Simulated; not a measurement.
# Single-point calculation of BBr2Cl

System: BBr2Cl.
Method: RPA (PBE)/6-31G*, RKS.

The geometry comes from this level: PBE0-D4/def2-TZVP.

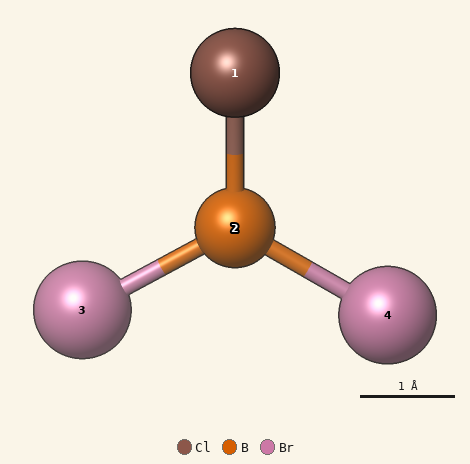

Figure 1. The input geometry (ball-and-stick view, seen at a tilt; atoms are numbered from 1 in the order of the input).

**Input**
```yaml
crystal:
  periodic: [false, false, false]
  atoms:
    - {symbol: Cl, position_ang: [-0.203300, -1.644940, 0.633550]}
    - {symbol: B, position_ang: [-0.004820, -0.039040, 0.015030]}
    - {symbol: Br, position_ang: [1.283490, 1.123730, 0.785650]}
    - {symbol: Br, position_ang: [-1.075360, 0.560270, -1.434250]}
basis:
  gaussian:
    orbitals: 6-31G_st_-spherical.json
hamiltonian:
  xc: pbe
correlation:
  method: rpa
  frozen_orbitals: {B: 1, Br: 9, Cl: 5}
accuracy: high
```

Run on 1 thread of Arm Neoverse V1, 24 GiB of memory available, shared host.

Launch command:
```bash
dft run molecule.yaml --threads 1 --pin off --max-ram 3480MiB --events-out events.jsonl --progress --plain --runs-dir runs
```

**What the program printed**
```
Functional definition: PBE
  name "PBE"
  parameter kappa = 0.804
  parameter beta = 0.06672455060314922
  exchange = pbe_x(kappa = kappa, mu = beta*pi^2/3)
  correlation = pbe_c(beta = beta)
1835 factors; integrals over basis functions are off by at most 4.1e-9 eV
mean field evaluation 1: about -153249.7178 eV, gradient 1.2e1 eV
mean field evaluation 2: about -153249.7154 eV, gradient 1.2e1 eV
mean field evaluation 4: about -153249.9671 eV, gradient 5.7e0 eV
mean field evaluation 8: about -153250.0605 eV, gradient 1.1e-1 eV
mean field evaluation 16: about -153250.0605 eV, gradient 1.2e-6 eV
mean field -153250.06048516 eV, -5631.8358462079 hartree, gradient 2.9e-8 eV, S^2 0.000000; 0 other end points of the search recorded, 0 dependent functions left out
24 core orbitals not correlated: weight in the atoms' cores, before any rotation towards them, 1.000 or more for the frozen orbitals, at most 0.000 for the correlated occupied ones
reference -153157.67341253 eV, -5628.4406839109 hartree; 22, 22 occupied and 50, 50 virtual orbitals, 1835 factors
Total energy: -153185.53649421 eV, -5629.4646332763 hartree
```

**Results in brief**

- outcome: converged
- total energy: −5629.464633 hartree
- SCF energy: −5631.835846 hartree
- correlation energy: −1.023949 hartree
- basis functions: 96
- SCF solution under orbital rotations: stable
- wall time: 18 s
- peak memory: 0.31 GiB
